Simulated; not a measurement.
# Run report: YIr2Si2, single-point calculation

The run: single-point calculation of YIr2Si2 (I4/mmm, 5 atoms in the cell). Method and program: DFT r2SCAN, scalar-relativistic, plane waves, PAW, no spin polarisation.

Figures and captions count atoms from 1; the log counts them from 0 in places.

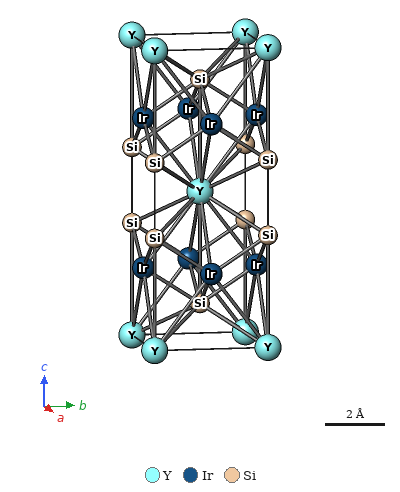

**Figure 1.** The input geometry (ball-and-stick view of the cell 2 times as large as that of the calculation, set on its symmetry axes, seen slightly off an axis).

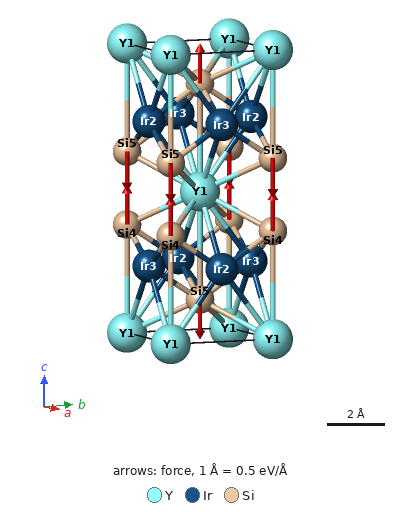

**Figure 2.** Forces on the atoms as red arrows (ball-and-stick view of the cell 2 times as large as that of the calculation, set on its symmetry axes, seen slightly off an axis; atoms are numbered from 1 in the order of the input). The largest act on Si4, Si5 (0.72 eV/Å). The geometry is not a stationary point of this energy.

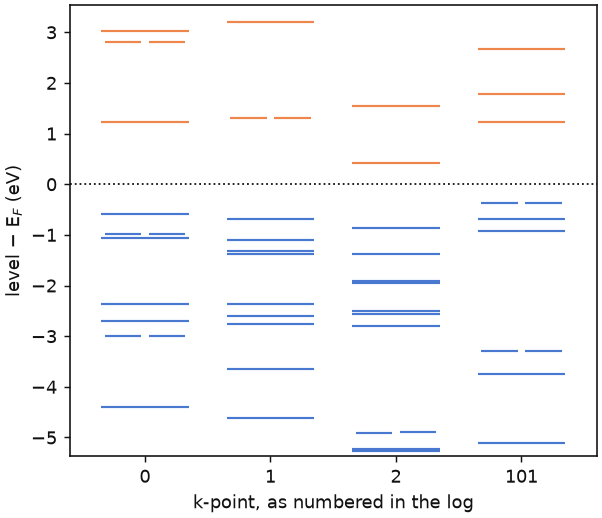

**Figure 3.** Kohn–Sham levels near the Fermi level (dotted) at the few k-points that the log prints; levels within 0.02 eV of each other stand side by side. The system is metallic on the full mesh.

The input and output of the run follow.

**The input**
```yaml
crystal:
  lattice:
    - [-1.9793546872, 1.9793546872, 5.1835575719]
    - [1.9793546872, -1.9793546872, 5.1835575719]
    - [1.9793546872, 1.9793546872, -5.1835575719]
  atoms:
    - { symbol: "Y", position: [0.0, 0.0, 0.0] }
    - { symbol: Ir, position: [0.75, 0.25, 0.5] }
    - { symbol: Ir, position: [0.25, 0.75, 0.5] }
    - { symbol: Si, position: [0.374, 0.374, 0.0] }
    - { symbol: Si, position: [0.626, 0.626, 0.0] }
basis:
  ecutwfc: 500
  ecutrho_ratio: 4
kpoints:
  mp_grid: { grid: [10, 10, 10] }
hamiltonian:
  xc: r2scan
scf:
  occupations: { method: gaussian, width: 0.05 }
output:
  forces: true
  stress: true
  eigenvalues: true
```

Command:
```bash
dft run input.yaml --threads 8 --pin off --max-ram 15360MiB --backend cpu --events-out ev --progress --plain --runs-dir out
```

**What the program printed**
```
basis.fft_grid_basis auto: the FFT boxes are laid along the combinations [[1, 0, 1], [0, 1, 1], [0, 0, 1]] of the cell's own vectors, 3.959, 3.959 and 5.891 Å long. The dense box has 30×30×45 points. Along the cell's own vectors, as sized, it would have 45×45×45, 2.25 times as many. Of the 16 symmetry operations that the crystal satisfies within crystal.symmetry.tolerance (time reversal apart; of a slab, those that keep its plane) the dense box along the cell's own vectors carries 16, and the one as laid loses 12 of those. basis.fft_grid_basis: typed keeps the cell's own vectors: state it where this run's energies or levels are differenced outside the engine with another run's, or held beside a run that keeps those vectors.
Engine: dft, x86_64-unknown-linux-gnu
Pseudopotentials: kind: paw
Pseudopotential: Y, paw, valence charge 11, recommended cutoff 500 eV (meta_gga), Y.paw
Pseudopotential: Ir, paw, valence charge 17, recommended cutoff 500 eV (meta_gga), Ir.paw
Pseudopotential: Si, paw, valence charge 4, recommended cutoff 500 eV (meta_gga), Si.paw
Functional definition: r2SCAN
  parameter k0 = 0.174
  parameter k1 = 0.065
  parameter a1 = 4.9479
  exchange = r2scan_x(k0 = k0, k1 = k1, a1 = a1)
  correlation = r2scan_c
Crystal: 5 atoms, lattice volume = 81.233 Å³
Basis set: ecut = 500 eV, 2027 PW (Γ), FFT grids on a1+a3, a2+a3, a3, exchange–correlation on 120×120×180 points (64 copies of the dense FFT grid, shifted against one another)
Bands: 32, of which v1, the nominal top of the filled ones, is band 27 counted from 1 (26 counted from 0)
Symmetry: 16 space group operations
Space group: I4/mmm (ITA 139), of the structure as read, at distance tolerance 4.3e-5 Å
k-points: 102 of 1000
Non-local potential: Y, projectors of the file, l = 0: 3, l = 1: 2, l = 2: 2, l = 3: 1
Non-local potential: Ir, projectors of the file, l = 0: 3, l = 1: 2, l = 2: 2, l = 3: 1
Non-local potential: Si, projectors of the file, l = 0: 2, l = 1: 2, l = 2: 2
PAW form: soft (Blöchl's): semilocal exchange-correlation on the pseudo side does not see the compensation charge
PAW frozen core: Y, regenerated for the run's functional (the file was generated under x = pbe(κ = 0.804, μ = 0.2195149727645171), c = pbe(β = 0.06672455060314922))
PAW frozen core: Ir, regenerated for the run's functional (the file was generated under x = pbe(κ = 0.804, μ = 0.2195149727645171), c = pbe(β = 0.06672455060314922))
PAW frozen core: Si, regenerated for the run's functional (the file was generated under x = pbe(κ = 0.804, μ = 0.2195149727645171), c = pbe(β = 0.06672455060314922))
PAW one-centre angular grid: Y, 590 points (default); XC on 160 Gauss nodes
PAW one-centre angular grid: Ir, 590 points (default); XC on 160 Gauss nodes
PAW one-centre angular grid: Si, 302 points (default); XC on 160 Gauss nodes
Initial density: superposition of atomic densities (neutral atoms: chi_scale 0, normalization atom), corrected by the library's trained network
Initial wavefunctions: pseudopotential atomic-orbital guess
Functional: x = r2scan, c = r2scan; τ floored in thin density (d = 2e-4 eV/Å³)
SCF iter   1: F=—  HF=-29040.948720 eV  |F-HF|=—  |Δ(HF+E_count)|=         —  Δρ=1.44e-2  dr2=3.59e-1  dr2_τ=1.95e-1  ethr=1.77e-3  ⟨swp⟩=6.0  Hψ=13544  notcnv=0
preconditioner: auto → Kerker (q_TF=auto, 2.541 Å⁻¹)  [metal: Δε(μ)=0.054 eV  Ē_g=10.713 eV  σ=0.050 eV  W_gap=0.44  n_scr=24 (ndim 8)  ℏωp=24.4 eV  f_vac=0.000  D(μ)=1.76/eV (n_scr^D=10)]
SCF iter   2: F=—  HF=-29040.985082 eV  |F-HF|=—  |Δ(HF+E_count)|=   3.64e-2  Δρ=5.40e-3  dr2=4.79e-2  dr2_τ=9.52e-3  ethr=6.77e-4  ⟨swp⟩=2.5  Hψ=5361  notcnv=0  defer=125
SCF iter   3: F=—  HF=-29040.982462 eV  |F-HF|=—  |Δ(HF+E_count)|=   2.62e-3  Δρ=2.44e-3  dr2=8.40e-3  dr2_τ=2.93e-4  ethr=9.04e-5  ⟨swp⟩=2.1  Hψ=3966  notcnv=0  defer=125
SCF iter   4: F=—  HF=-29040.981546 eV  |F-HF|=—  |Δ(HF+E_count)|=   9.16e-4  Δρ=4.76e-4  dr2=2.20e-4  dr2_τ=6.03e-6  ethr=1.58e-5  ⟨swp⟩=2.7  Hψ=5139  notcnv=0  defer=125
SCF iter   5: F=—  HF=-29040.981574 eV  |F-HF|=—  |Δ(HF+E_count)|=   2.83e-5  Δρ=9.82e-5  dr2=7.39e-6  dr2_τ=1.15e-6  ethr=4.15e-7  ⟨swp⟩=2.0  Hψ=4827  notcnv=0  defer=125
SCF iter   6: F=—  HF=-29040.981578 eV  |F-HF|=—  |Δ(HF+E_count)|=   3.66e-6  Δρ=2.24e-5  dr2=4.30e-7  dr2_τ=5.20e-8  ethr=1.40e-8  ⟨swp⟩=2.0  Hψ=4732  notcnv=0  defer=124
SCF iter   7: F=-29040.981578 eV  HF=-29040.981578 eV  |F-HF|=9.46e-9  |Δ(HF+E_count)|=   9.47e-8  Δρ=4.30e-6  dr2=3.18e-8  dr2_τ=2.44e-9  ethr=1.89e-10  ⟨swp⟩=10.3  Hψ=14257  notcnv=0
SCF 1 converged in 7 iterations: F = -29040.981578 eV  dr2 = 3.18e-8
  greatest PAW one-centre occupation: 1.001 electrons in one spin orbital (limit 2), on the Ir atom at site 2 (counted from 0), in its partial waves of l = 1
SCF converged after 7 iterations
Free energy (F): -29040.981578 eV
Harris-Foulkes:  -29040.981578 eV  (|F-HF|=9.46e-9)
Internal energy: -29040.979636 eV  (E = F + TS)
E sigma→0 (E₀):  -29040.980607 eV
Entropy (-TS):   -0.001941 eV (-0.388 meV/atom)
Fermi energy:    16.595857 eV
--- Per-component energies (eV) ---
  E_band       = -476.027773
  E_kinetic    = 1647.597874
  E_local      = -4505.126931  (includes V_loc(G=0)·N_el)
  E_nonlocal   = 245.158320
  E_hartree    = 1806.683024
  E_xc         = -789.519687
  E_vxc        = -1000.511437  (∫ρ·V_xc dr)
  E_paw        = -22380.847323  (= ΣΔE_a)
  E_vpaw       = -535.139099  (= ΣTr[D̂ρ^β])
  E_aug_tail   = -0.000007  (compensation charges beyond the density's cutoff)
  E_vtau       = 58.636434  (kinetic-family band-sum trace: ∫τ·v_τ [+ j·A + Jᵃ·Aᵃ] dr)
  E_ewald      = -5063.984300
  E_core_change = -0.940606  (= ΣΔE_core)
  E_smearing   = -0.001941  (= −TS)
  E_closure    = -0.000000  (closes the sum)
  Σ components = -29040.981578   (vs F -29040.981578, Δ=0.00e0)
--- Forces (eV/Å), atoms counted from 1 ---
  atom   1  Y      0.00000000     0.00000000     0.00000000
  atom   2  Ir     0.00000000     0.00000000     0.00000000
  atom   3  Ir     0.00000000     0.00000000     0.00000000
  atom   4  Si     0.00000000    -0.00000000     0.71896311
  atom   5  Si    -0.00000000     0.00000000    -0.71896311
  max |Σ_I F_I| component: 6.94e-18 eV/Å
--- Stress (GPa, compression-positive) ---
       10.316681       0.000000       0.000000
        0.000000      10.316681       0.000000
        0.000000       0.000000      -4.731875
  P = ⅓ Tr σ = 5.3005 GPa (53.005 kbar)
--- Band table (eV; the first three rows and the last of 102) ---
  k-point 0: bands = ["-77.8713", "-77.8370", "-34.3902", "-34.3902", "-34.1280", "-34.0799", "-34.0799", "-34.0543", "-27.6632", "-7.0152", "-6.9943", "-6.9943", "4.0520", "7.2343", "8.9448", "10.5941", "10.7194", "10.7194", "12.2006", "13.5994", "13.5994", "13.8893", "14.2243", "15.5407", "15.6123", "15.6123", "16.0108", "17.8152", "19.3983", "19.3983", "19.6183", "20.4907"]
  k-point 1: bands = ["-77.8696", "-77.8387", "-34.3943", "-34.3582", "-34.1244", "-34.1142", "-34.0769", "-34.0577", "-27.6618", "-7.0123", "-7.0100", "-7.0058", "4.2838", "7.3330", "9.1486", "10.4093", "10.8819", "10.8865", "11.9757", "12.9568", "13.8374", "13.9933", "14.2353", "15.2256", "15.2755", "15.4901", "15.9066", "17.8966", "17.9054", "19.7910", "20.3149", "20.8801"]
  k-point 2: bands = ["-77.8653", "-77.8429", "-34.4049", "-34.2738", "-34.2035", "-34.1148", "-34.0698", "-34.0660", "-27.6581", "-7.0473", "-7.0356", "-7.0048", "4.9084", "7.5754", "9.4212", "10.2569", "11.3312", "11.3682", "11.6810", "11.6958", "13.7899", "14.0254", "14.0967", "14.6364", "14.6769", "15.2280", "15.7270", "17.0155", "18.1363", "20.6251", "20.6392", "21.2603"]
  k-point 101: bands = ["-77.8713", "-77.8370", "-34.3902", "-34.3902", "-34.1285", "-34.0799", "-34.0799", "-34.0543", "-27.6618", "-7.0385", "-6.9920", "-6.9920", "4.9851", "5.8978", "9.1977", "10.6187", "10.6363", "10.6363", "11.4947", "12.8443", "13.3065", "13.3065", "15.6760", "15.8999", "16.2238", "16.2238", "17.8151", "18.3779", "19.2603", "20.1803", "20.1908", "20.1908"]
```

**Key numbers**

```tsv
quantity	value
outcome	converged
space group (tolerance 0.01 Å)	I4/mmm (139)
electrons treated	53
free energy	−29040.9816 eV
Fermi energy	16.596 eV
gap on the k-point mesh	none (metallic)
pressure	5.30 GPa
largest force (length of the vector)	0.719 eV/Å
hardware	8 threads of Intel Xeon @ 2.50GHz (Skylake/Cascade Lake), 32 GiB of memory available, shared host
wall time	3.9 s (CPU time 27 s)
peak memory	0.87 GiB
```

Spin–orbit coupling is left out, which matters for Ir.
